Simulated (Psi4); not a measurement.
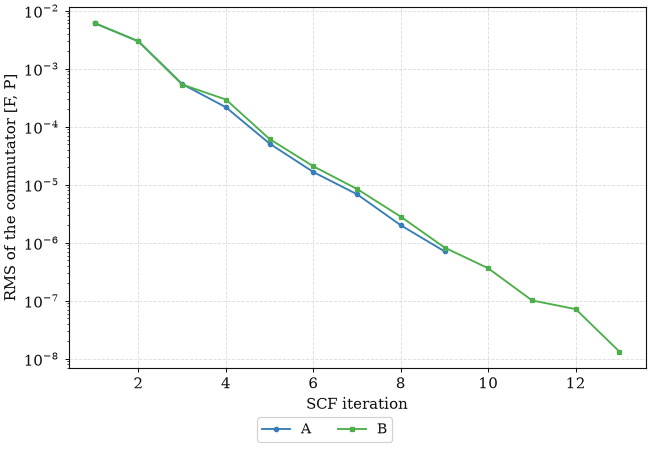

Two SCF runs that differ in one setting.
- system: CH₃BF (SMILES C[B]F), multiplicity 2
- method: UHF TDHF, 6-311+G* (Psi4 1.11)

A: usual settings
B: damping_percentage set to 10

Question: Which runs converged, and in how many iterations?

Answer: Run A converged in 9 iterations. Run B converged in 13 iterations. Damping keeps part of the old density at each step, which slows an SCF that didn't need it. Both end at the same energy within 1 meV.

Timing: of two timed runs behind this (inputs of 6 atoms), the shorter took 9.6 s of wall time and the longer 11 s, on one thread of AMD EPYC 7B13 (Zen 3). The hosts were shared, so the times are rough.
